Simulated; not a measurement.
# RbZn4P3: one candidate structure, part 2 of 3

Where does RbZn4P3 go from the start given, Tl3VS4 type (I-43m, No. 217)?

DFT PBE, scalar-relativistic, plane waves, PAW. Earlier steps stand in the parts before.

## Step 3: Rough relaxation on the coarse mesh

input.yaml

```yaml
crystal:
  lattice:
    - [-3.5559192013, 3.5559192013, 3.5559192013]
    - [3.5559192013, -3.5559192013, 3.5559192013]
    - [3.5559192013, 3.5559192013, -3.5559192013]
  atoms:
    - { symbol: Rb, position: [0.0, 0.0, 0.0] }
    - { symbol: Zn, position: [0.334, 0.334, 0.334] }
    - { symbol: Zn, position: [0.666, 0.0, 0.0] }
    - { symbol: Zn, position: [0.0, 0.0, 0.666] }
    - { symbol: Zn, position: [0.0, 0.666, 0.0] }
    - { symbol: P, position: [0.0, 0.5, 0.5] }
    - { symbol: P, position: [0.5, 0.0, 0.5] }
    - { symbol: P, position: [0.5, 0.5, 0.0] }
basis:
  ecutwfc: 420
kpoints:
  mp_grid: { grid: [4, 4, 4] }
hamiltonian:
  xc: pbe
scf:
  occupations: { method: gaussian, width: 0.1 }
  lower_state_search: "off"
output:
  forces: true
  stress: true
  eigenvalues: true
relax:
  adjacent_minimum: "off"
  f_tol: 0.04
  max_steps: 70
  cell: { stress_tol: 0.4 }
```

Command:

```
$ dft run input.yaml --threads 1 --pin off --max-ram 2560MiB --backend cpu --events-out ev --progress --plain --runs-dir out
```

What it wrote:

```text
Warning: RAYON_NUM_THREADS=1 ignored (pool sized by the plan → 1); use --threads N
Engine: dft, aarch64-unknown-linux-gnu
Pseudopotentials: kind: paw
Pseudopotential: Rb, paw, valence charge 9, recommended cutoff 420 eV (normal), Rb.paw
Pseudopotential: Zn, paw, valence charge 12, recommended cutoff 420 eV (normal), Zn.paw
Pseudopotential: P, paw, valence charge 5, recommended cutoff 420 eV (normal), P.paw
Functional definition: PBE
  parameter kappa = 0.804
  parameter beta = 0.06672455060314922
  exchange = pbe_x(kappa = kappa, mu = beta*pi^2/3)
  correlation = pbe_c(beta = beta)
Crystal: 8 atoms, lattice volume = 179.852 Å³
Basis set: ecut = 420 eV, 3511 PW (Γ), exchange–correlation on 90×90×90 points (8 copies of the dense FFT grid, shifted against one another)
Bands: 44, of which v1, the nominal top of the filled ones, is band 36 counted from 1 (35 counted from 0)
Symmetry: 24 space group operations
Space group: I-43m (ITA 217), of the structure as read, at distance tolerance 5.6e-5 Å
k-points: 8 of 64 (time reversal used)
Non-local potential: Rb, projectors of the file, l = 0: 3, l = 1: 2, l = 2: 2
Non-local potential: Zn, projectors of the file, l = 0: 2, l = 1: 2, l = 2: 3, l = 3: 1
Non-local potential: P, projectors of the file, l = 0: 2, l = 1: 2, l = 2: 2
PAW form: soft (Blöchl's): semilocal exchange-correlation on the pseudo side does not see the compensation charge
PAW one-centre angular grid: Rb, 110 points (default); XC on 64 Gauss nodes
PAW one-centre angular grid: Zn, 590 points (default); XC on 64 Gauss nodes
PAW one-centre angular grid: P, 110 points (default); XC on 64 Gauss nodes
Initial density: superposition of atomic densities (neutral atoms: chi_scale 0, normalization atom), corrected by the library's trained network
Initial wavefunctions: pseudopotential atomic-orbital guess
Functional: x = pbe(κ = 0.804, μ = 0.2195149727645171), c = pbe(β = 0.06672455060314922)
SCF iter   1: F=—  HF=-18793.439277 eV  |F-HF|=—  |Δ(HF+E_count)|=         —  Δρ=2.14e-2  dr2=1.53e0  ethr=1.77e-3  ⟨swp⟩=10.4  Hψ=2130  notcnv=0
preconditioner: auto → Kerker (q_TF=auto, 2.342 Å⁻¹)  [metal: Δε(μ)=0.063 eV  Ē_g=8.893 eV  σ=0.100 eV  W_gap=0.33  n_scr=42 (ndim 8)  ℏωp=23.2 eV  f_vac=0.000  D(μ)=11.87/eV (n_scr^D=134)]
SCF iter   2: F=—  HF=-18793.149183 eV  |F-HF|=—  |Δ(HF+E_count)|=   2.90e-1  Δρ=7.55e-3  dr2=3.41e-1  ethr=1.77e-3  ⟨swp⟩=3.1  Hψ=712  notcnv=0  defer=12
SCF iter   3: F=—  HF=-18793.071576 eV  |F-HF|=—  |Δ(HF+E_count)|=   7.76e-2  Δρ=6.10e-3  dr2=7.82e-2  ethr=4.74e-4  ⟨swp⟩=3.0  Hψ=690  notcnv=0  defer=12
SCF iter   4: F=—  HF=-18793.042978 eV  |F-HF|=—  |Δ(HF+E_count)|=   2.86e-2  Δρ=2.00e-3  dr2=7.13e-3  ethr=1.09e-4  ⟨swp⟩=2.0  Hψ=699  notcnv=0  defer=12
SCF iter   5: F=—  HF=-18793.042469 eV  |F-HF|=—  |Δ(HF+E_count)|=   5.09e-4  Δρ=4.25e-4  dr2=2.89e-4  ethr=9.91e-6  ⟨swp⟩=2.0  Hψ=628  notcnv=0  defer=12
SCF iter   6: F=—  HF=-18793.042464 eV  |F-HF|=—  |Δ(HF+E_count)|=   5.41e-6  Δρ=1.13e-4  dr2=3.77e-5  ethr=4.01e-7  ⟨swp⟩=2.1  Hψ=635  notcnv=0  defer=12
SCF iter   7: F=—  HF=-18793.042524 eV  |F-HF|=—  |Δ(HF+E_count)|=   5.96e-5  Δρ=3.70e-5  dr2=2.19e-6  ethr=5.23e-8  ⟨swp⟩=2.0  Hψ=625  notcnv=0  defer=12
SCF iter   8: F=-18793.042524 eV  HF=-18793.042524 eV  |F-HF|=2.64e-8  |Δ(HF+E_count)|=   3.40e-7  Δρ=6.60e-6  dr2=9.01e-8  ethr=1.39e-10  ⟨swp⟩=13.1  Hψ=2216  notcnv=0
SCF 1 converged in 8 iterations: F = -18793.042524 eV  dr2 = 9.01e-8
relax step   1: F+E_penalty+E_count = -18793.04252401 eV  Δ(F+E_penalty+E_count) = +0.000e0 eV  max|allowed force component| = 5.367e0 eV/Å  Δτ_max = 0.0000 Å  P = +10.528 GPa  Ω = 179.852 Å³  (8 SCF iters, dr2 threshold 1.00e-7 eV, accepted)
Crystal: 8 atoms, lattice volume = 180.964 Å³
Initial density: handed on by an earlier stage of this run
Initial wavefunctions: those handed on with the density
iter 1 solved again at ethr=1.74e-4 eV; its pass at ethr=3.10e-3 eV (dr2=1.26e-1 eV) is discarded
SCF iter   1: F=—  HF=-18798.630095 eV  |F-HF|=—  |Δ(HF+E_count)|=         —  Δρ=1.14e-2  dr2=1.29e-1  ethr=1.74e-4  ⟨swp⟩=1.8  Hψ=1913  notcnv=0
preconditioner: auto → Kerker (q_TF=auto, 2.340 Å⁻¹)  [metal: Δε(μ)=0.076 eV  Ē_g=8.948 eV  σ=0.100 eV  W_gap=0.41  n_scr=42 (ndim 8)  ℏωp=23.1 eV  f_vac=0.000  D(μ)=9.87/eV (n_scr^D=86)]
SCF iter   2: F=—  HF=-18798.595451 eV  |F-HF|=—  |Δ(HF+E_count)|=   3.46e-2  Δρ=3.30e-3  dr2=1.28e-2  ethr=1.74e-4  ⟨swp⟩=2.0  Hψ=640  notcnv=0
SCF iter   3: F=—  HF=-18798.587355 eV  |F-HF|=—  |Δ(HF+E_count)|=   8.10e-3  Δρ=2.57e-3  dr2=8.22e-3  ethr=1.78e-5  ⟨swp⟩=2.0  Hψ=576  notcnv=0
SCF iter   4: F=—  HF=-18798.585361 eV  |F-HF|=—  |Δ(HF+E_count)|=   1.99e-3  Δρ=6.64e-4  dr2=6.23e-4  ethr=1.14e-5  ⟨swp⟩=2.0  Hψ=500  notcnv=0
SCF iter   5: F=—  HF=-18798.585671 eV  |F-HF|=—  |Δ(HF+E_count)|=   3.10e-4  Δρ=1.01e-4  dr2=2.17e-5  ethr=8.65e-7  ⟨swp⟩=2.0  Hψ=610  notcnv=0
SCF iter   6: F=—  HF=-18798.585678 eV  |F-HF|=—  |Δ(HF+E_count)|=   6.98e-6  Δρ=3.19e-5  dr2=2.80e-6  ethr=3.01e-8  ⟨swp⟩=2.0  Hψ=622  notcnv=0
SCF iter   7: F=-18798.585678 eV  HF=-18798.585678 eV  |F-HF|=4.60e-8  |Δ(HF+E_count)|=   6.95e-7  Δρ=5.81e-6  dr2=6.59e-8  ethr=1.11e-9  ⟨swp⟩=11.4  Hψ=1786  notcnv=0
SCF 2 converged in 7 iterations: F = -18798.585678 eV  dr2 = 6.59e-8
relax step   2: F+E_penalty+E_count = -18798.58567846 eV  Δ(F+E_penalty+E_count) = -5.543e0 eV  max|allowed force component| = 3.155e0 eV/Å  Δτ_max = 0.1912 Å  P = +2.916 GPa  Ω = 180.964 Å³  energy of the carried Pulay correction = -3.552e-4 eV  (7 SCF iters, dr2 threshold 8.00e-7 eV, accepted)
Crystal: 8 atoms, lattice volume = 175.863 Å³
Basis set: ecut = 420 eV, 3463 PW (Γ), exchange–correlation on 90×90×90 points (8 copies of the dense FFT grid, shifted against one another)
iter 1 solved again at ethr=8.99e-5 eV; its pass at ethr=3.10e-3 eV (dr2=6.47e-2 eV) is discarded
SCF iter   1: F=—  HF=-18801.968179 eV  |F-HF|=—  |Δ(HF+E_count)|=         —  Δρ=7.90e-3  dr2=6.51e-2  ethr=8.99e-5  ⟨swp⟩=1.8  Hψ=2115  notcnv=0
preconditioner: auto → Kerker (q_TF=auto, 2.351 Å⁻¹)  [metal: Δε(μ)=0.059 eV  Ē_g=8.764 eV  σ=0.100 eV  W_gap=0.31  n_scr=42 (ndim 8)  ℏωp=23.4 eV  f_vac=0.000  D(μ)=9.56/eV (n_scr^D=86)]
SCF iter   2: F=—  HF=-18801.952770 eV  |F-HF|=—  |Δ(HF+E_count)|=   1.54e-2  Δρ=2.84e-3  dr2=1.26e-2  ethr=8.99e-5  ⟨swp⟩=2.0  Hψ=528  notcnv=0
SCF iter   3: F=—  HF=-18801.948638 eV  |F-HF|=—  |Δ(HF+E_count)|=   4.13e-3  Δρ=1.94e-3  dr2=5.72e-3  ethr=1.75e-5  ⟨swp⟩=2.1  Hψ=576  notcnv=0
SCF iter   4: F=—  HF=-18801.947375 eV  |F-HF|=—  |Δ(HF+E_count)|=   1.26e-3  Δρ=5.66e-4  dr2=8.27e-4  ethr=7.94e-6  ⟨swp⟩=2.0  Hψ=598  notcnv=0
SCF iter   5: F=—  HF=-18801.947277 eV  |F-HF|=—  |Δ(HF+E_count)|=   9.80e-5  Δρ=1.11e-4  dr2=3.27e-5  ethr=1.15e-6  ⟨swp⟩=2.9  Hψ=709  notcnv=0
SCF iter   6: F=—  HF=-18801.947330 eV  |F-HF|=—  |Δ(HF+E_count)|=   5.34e-5  Δρ=3.51e-5  dr2=2.58e-6  ethr=4.55e-8  ⟨swp⟩=2.0  Hψ=616  notcnv=0
SCF iter   7: F=-18801.947330 eV  HF=-18801.947330 eV  |F-HF|=3.13e-9  |Δ(HF+E_count)|=   1.63e-8  Δρ=7.81e-6  dr2=1.35e-7  ethr=1.11e-9  ⟨swp⟩=11.1  Hψ=1814  notcnv=0
SCF 3 converged in 7 iterations: F = -18801.947330 eV  dr2 = 1.35e-7
relax step   3: F+E_penalty+E_count = -18801.94733035 eV  Δ(F+E_penalty+E_count) = -3.362e0 eV  max|allowed force component| = 1.967e0 eV/Å  Δτ_max = 0.1948 Å  P = -0.562 GPa  Ω = 175.863 Å³  energy of the carried Pulay correction = +1.293e-3 eV  (7 SCF iters, dr2 threshold 8.00e-7 eV, accepted)
[... 12 lines left out ...]
relax step   4: F+E_penalty+E_count = -18804.13673158 eV  Δ(F+E_penalty+E_count) = -2.189e0 eV  max|allowed force component| = 1.182e0 eV/Å  Δτ_max = 0.1998 Å  P = -1.893 GPa  Ω = 167.761 Å³  energy of the carried Pulay correction = +4.010e-3 eV  (7 SCF iters, dr2 threshold 8.00e-7 eV, accepted)
[... 12 lines left out ...]
relax step   5: F+E_penalty+E_count = -18805.44534587 eV  Δ(F+E_penalty+E_count) = -1.309e0 eV  max|allowed force component| = 6.202e-1 eV/Å  Δτ_max = 0.1996 Å  P = -1.324 GPa  Ω = 157.617 Å³  energy of the carried Pulay correction = +7.597e-3 eV  (7 SCF iters, dr2 threshold 8.00e-7 eV, accepted)
[... 12 lines left out ...]
relax step   6: F+E_penalty+E_count = -18805.93744867 eV  Δ(F+E_penalty+E_count) = -4.921e-1 eV  max|allowed force component| = 1.141e-1 eV/Å  Δτ_max = 0.1957 Å  P = +1.251 GPa  Ω = 147.311 Å³  energy of the carried Pulay correction = +1.147e-2 eV  (7 SCF iters, dr2 threshold 8.00e-7 eV, accepted)
[... 9 lines left out ...]
relax step   7: F+E_penalty+E_count = -18805.96126234 eV  Δ(F+E_penalty+E_count) = -2.381e-2 eV  max|allowed force component| = 3.324e-2 eV/Å  Δτ_max = 0.0290 Å  P = +0.534 GPa  Ω = 149.250 Å³  energy of the carried Pulay correction = +1.072e-2 eV  (5 SCF iters, dr2 threshold 8.00e-7 eV, accepted)
[... 9 lines left out ...]
relax step   8: F+E_penalty+E_count = -18805.96462480 eV  Δ(F+E_penalty+E_count) = -3.362e-3 eV  max|allowed force component| = 3.076e-4 eV/Å  Δτ_max = 0.0122 Å  P = +0.034 GPa  Ω = 150.728 Å³  energy of the carried Pulay correction = +1.016e-2 eV  (5 SCF iters, dr2 threshold 7.13e-7 eV, accepted)
Basis set: ecut = 420 eV, 2899 PW (Γ), exchange–correlation on 80×80×80 points (8 copies of the dense FFT grid, shifted against one another)
Initial wavefunctions: pseudopotential atomic-orbital guess (no wavefunctions were taken with the density)
iter 1 solved again at ethr=3.47e-7 eV; its pass at ethr=3.10e-3 eV (dr2=2.50e-4 eV) is discarded
SCF iter   1: F=—  HF=-18805.958604 eV  |F-HF|=—  |Δ(HF+E_count)|=         —  Δρ=2.12e-4  dr2=2.23e-5  ethr=3.47e-7  ⟨swp⟩=3.9  Hψ=2712  notcnv=0
preconditioner: auto → Kerker (q_TF=auto, 2.412 Å⁻¹)  [metal: Δε(μ)=0.027 eV  Ē_g=8.958 eV  σ=0.100 eV  W_gap=0.15  n_scr=42 (ndim 8)  ℏωp=25.3 eV  f_vac=0.000  D(μ)=13.23/eV (n_scr^D=176)]
SCF iter   2: F=—  HF=-18805.958604 eV  |F-HF|=—  |Δ(HF+E_count)|=   1.30e-7  Δρ=3.30e-4  dr2=8.49e-5  ethr=3.10e-8  ⟨swp⟩=2.0  Hψ=606  notcnv=0
SCF iter   3: F=—  HF=-18805.958616 eV  |F-HF|=—  |Δ(HF+E_count)|=   1.20e-5  Δρ=6.98e-5  dr2=3.53e-6  ethr=3.10e-8  ⟨swp⟩=2.0  Hψ=588  notcnv=0
SCF iter   4: F=—  HF=-18805.958603 eV  |F-HF|=—  |Δ(HF+E_count)|=   1.32e-5  Δρ=1.32e-5  dr2=9.39e-8  ethr=4.90e-9  ⟨swp⟩=2.0  Hψ=589  notcnv=0
SCF iter   5: F=—  HF=-18805.958603 eV  |F-HF|=—  |Δ(HF+E_count)|=   6.14e-7  Δρ=3.02e-6  dr2=9.90e-9  ethr=1.30e-10  ⟨swp⟩=2.2  Hψ=607  notcnv=0
SCF iter   6: F=-18805.958603 eV  HF=-18805.958603 eV  |F-HF|=6.80e-10  |Δ(HF+E_count)|=   1.33e-8  Δρ=6.56e-7  dr2=2.29e-10  ethr=7.11e-12  ⟨swp⟩=7.8  Hψ=1641  notcnv=0
SCF 9 converged in 6 iterations: F = -18805.958603 eV  dr2 = 2.29e-10
relax step   9: F+E_penalty+E_count = -18805.95860321 eV  Δ(F+E_penalty+E_count) = +6.022e-3 eV  max|allowed force component| = 3.158e-4 eV/Å  Δτ_max = 0.0000 Å  P = +0.000 GPa  Ω = 150.728 Å³  stress off target by 1.77e-4 GPa  SCF on the basis re-selected at this cell (its energy is not comparable with the rows above)  (6 SCF iters)
basis re-selected at this cell: Δ(F+E_penalty+E_count) = +6.022e-3 eV, ΔP = -0.034 GPa vs the last step (what re-selecting the basis moved, of the pressure what is left beyond the Pulay correction that the steps carried, after the strain that the cell walked since its last selection, with what the two solves' SCF thresholds leave and, on support functions, any second-order correction that the steps lacked; it is no measure of the basis error at this ecutwfc). The dense FFT grid was sized anew with the basis: this SCF ran on 40×40×40 points, the steps before it on 45×45×45, so part of this shift can come from that change (see relax.cell in the input reference). This SCF's stress stands 1.77e-4 GPa from its target on what of the cell is left free (relax.cell.stress_tol is 4.00e-1 GPa) and its largest allowed force component is 3.16e-4 eV/Å (relax.f_tol is 4.00e-2 eV/Å): within both
SCF converged after 6 iterations
Free energy (F): -18805.958603 eV
Harris-Foulkes:  -18805.958603 eV  (|F-HF|=6.80e-10)
Internal energy: -18805.892418 eV  (E = F + TS)
E sigma→0 (E₀):  -18805.925511 eV
Entropy (-TS):   -0.066185 eV (-8.273 meV/atom)
Fermi energy:    8.698513 eV
--- Per-component energies (eV) ---
  E_band       = 107.961444
  E_kinetic    = 918.599486
  E_local      = -7709.588799  (includes V_loc(G=0)·N_el)
  E_nonlocal   = 2729.202909
  E_hartree    = 3167.157319
  E_xc         = -858.324709
  E_vxc        = -519.729491  (∫ρ·V_xc dr)
  E_paw        = -11635.664078  (= ΣΔE_a)
  E_vpaw       = -1644.836219  (= ΣTr[D̂ρ^β])
  E_aug_tail   = -0.001390  (compensation charges beyond the density's cutoff)
  E_ewald      = -5417.273157
  E_smearing   = -0.066185  (= −TS)
  E_closure    = 0.000000  (closes the sum)
  Σ components = -18805.958603   (vs F -18805.958603, Δ=0.00e0)
--- Forces (eV/Å), atoms counted from 1 ---
  atom   1  Rb    -0.00000000     0.00000000     0.00000000
  atom   2  Zn     0.00031579     0.00031579     0.00031579
  atom   3  Zn     0.00031579    -0.00031579    -0.00031579
  atom   4  Zn    -0.00031579    -0.00031579     0.00031579
  atom   5  Zn    -0.00031579     0.00031579    -0.00031579
  atom   6  P     -0.00000000     0.00000000    -0.00000000
  atom   7  P     -0.00000000    -0.00000000    -0.00000000
  atom   8  P     -0.00000000    -0.00000000     0.00000000
  max |Σ_I F_I| component: 1.60e-19 eV/Å
--- Stress (GPa, compression-positive) ---
        0.000177       0.000000       0.000000
       -0.000000       0.000177      -0.000000
        0.000000      -0.000000       0.000177
  P = ⅓ Tr σ = 0.0002 GPa (0.002 kbar)
--- Band table (eV; the first three rows and the last of 8) ---
  k-point 0: bands = ["-18.7265", "-3.2405", "-3.2405", "-3.2405", "-2.9081", "-0.8245", "-0.8245", "1.4169", "1.4169", "1.4490", "1.4584", "1.4584", "1.4584", "1.5447", "1.5447", "1.5447", "1.6458", "1.6458", "1.6458", "1.7566", "1.7566", "1.7566", "1.8467", "1.8467", "1.8467", "2.2520", "2.2520", "4.4447", "4.4447", "4.4447", "6.1548", "6.1548", "6.1548", "6.2838", "6.2838", "6.2838", "7.3621", "9.4815", "9.4815", "9.4815", "13.1536", "13.1536", "14.7078", "14.7078"]
  k-point 1: bands = ["-18.7248", "-3.5406", "-3.2878", "-3.2872", "-2.3666", "-1.0082", "-0.6990", "1.4209", "1.4476", "1.4604", "1.4884", "1.4984", "1.5237", "1.5366", "1.5604", "1.5716", "1.5882", "1.6331", "1.6412", "1.7113", "1.7361", "1.7430", "1.7590", "1.7928", "1.8257", "1.9282", "2.0705", "3.9353", "4.3515", "5.0865", "5.1235", "5.5087", "6.3133", "7.2031", "7.4843", "7.6822", "8.3693", "8.7236", "9.5387", "9.8567", "12.7446", "12.9525", "13.0459", "13.9432"]
  k-point 2: bands = ["-18.7231", "-3.6806", "-3.3325", "-3.3324", "-1.6082", "-1.5900", "-0.5641", "1.3847", "1.4282", "1.4813", "1.4818", "1.4895", "1.5337", "1.5790", "1.5801", "1.5895", "1.6010", "1.6078", "1.6419", "1.6451", "1.6684", "1.7363", "1.7365", "1.7544", "1.7829", "1.7982", "1.9723", "3.6569", "3.8826", "5.3329", "5.6592", "5.8452", "6.2512", "6.4394", "7.8722", "9.3887", "9.5019", "9.5879", "10.3678", "10.5802", "11.2934", "11.3808", "11.7242", "11.7677"]
  k-point 7: bands = ["-18.7202", "-3.4349", "-3.4349", "-3.4349", "-1.7221", "-1.7221", "-0.0386", "1.2930", "1.2930", "1.2930", "1.4405", "1.4405", "1.4405", "1.4621", "1.4621", "1.4621", "1.6089", "1.6463", "1.6463", "1.6463", "1.7294", "1.7294", "1.7451", "1.7451", "1.7451", "1.8719", "1.8719", "3.4120", "3.4120", "3.4120", "7.7517", "7.7517", "7.7517", "9.0949", "9.0949", "9.0949", "9.3295", "9.5149", "10.0688", "10.0688", "10.0688", "12.3752", "12.3752", "12.6254"]
--- Relaxed structure (8 steps of the walk, 8 accepted, 1 SCFs on fresh bases) ---
  F+E_penalty+E_count = -18805.95860321 eV   max|allowed force component| = 3.158e-4 eV/Å   (the final SCF, on the basis selected at the relaxed cell)
  cell:  # Å, volume = 150.7281 Å³
    - [-3.3525718534216824, 3.3525718534216824, 3.352571853421683]
    - [3.3525718534216824, -3.3525718534216824, 3.352571853421683]
    - [3.3525718534216824, 3.3525718534216824, -3.352571853421683]
  atoms:
    - { symbol: Rb, position: [3.658808126199719e-19, -1.3263179457473958e-18, 1.7226888260857032e-18] }
    - { symbol: Zn, position: [0.49998070369515923, 0.49998070369515923, 0.49998070369515923] }
    - { symbol: Zn, position: [0.5000192963048408, 0.0, 0.0] }
    - { symbol: Zn, position: [0.0, 0.0, 0.5000192963048408] }
    - { symbol: Zn, position: [0.0, 0.5000192963048408, 0.0] }
    - { symbol: P, position: [3.658808126199717e-19, 0.5, 0.5] }
    - { symbol: P, position: [0.5, -1.3263179457473985e-18, 0.5] }
    - { symbol: P, position: [0.5, 0.5, 1.7226888260857002e-18] }
```

Run time: 62 s. Hardware: 1 thread of Arm Neoverse V1, shared host; peak memory 0.41 GiB.

Relaxation path:

| step | energy from step 1 (eV/cell) | largest force component (eV/Å) | pressure (GPa) | volume (Å³) |
| --- | --- | --- | --- | --- |
| 1 | 0.0000 | 5.3670 | 10.53 | 179.85 |
| 2 | -5.5432 | 3.1550 | 2.92 | 180.96 |
| 3 | -8.9048 | 1.9667 | -0.56 | 175.86 |
| 4 | -11.0942 | 1.1824 | -1.89 | 167.76 |
| 5 | -12.4028 | 0.6202 | -1.32 | 157.62 |
| 6 | -12.8949 | 0.1141 | 1.25 | 147.31 |
| 7 | -12.9187 | 0.0332 | 0.53 | 149.25 |
| 8 | -12.9221 | 0.0003 | 0.03 | 150.73 |
| 9 | -12.9161 | 0.0003 | 0.00 | 150.73 |

Step 1 is the start. Step 9 repeats the geometry before it on a plane-wave basis chosen anew for that cell, so its energy need not be comparable with the rows above.

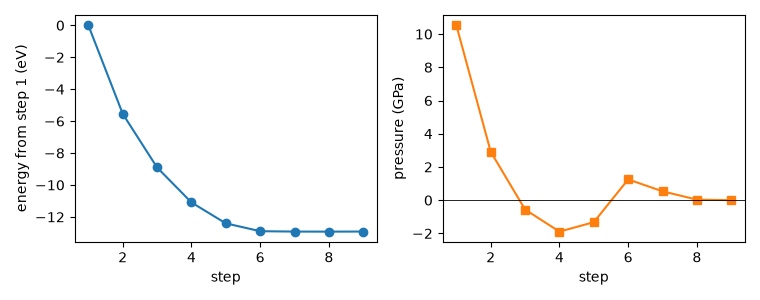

Energy and pressure along the relaxation.

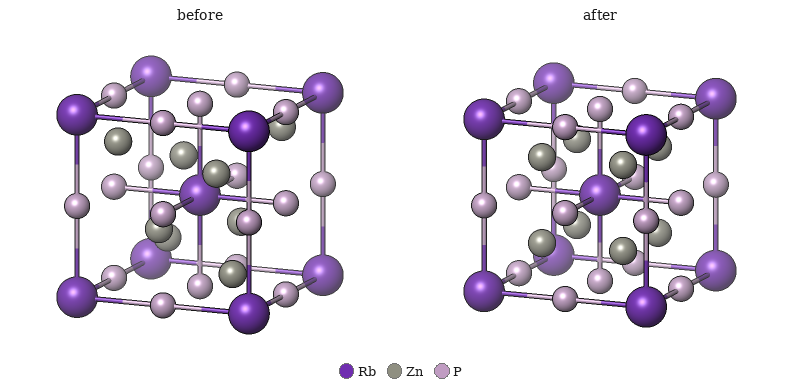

Before and after, at one scale.

Lengths and angles in the start's conventional setting:

|  | before | after | change |
| --- | --- | --- | --- |
| a (Å) | 7.112 | 6.705 | -5.7 % |
| b (Å) | 7.112 | 6.705 | -5.7 % |
| c (Å) | 7.112 | 6.705 | -5.7 % |
| volume (Å³/atom) | 22.48 | 18.84 | -16.2 % |
| shortest distance (Å) | 2.057 | 2.903 | +41.1 % |
| space group (0.01 Å) | I-43m | Im-3m | changed |

[end of part 2 of 3]
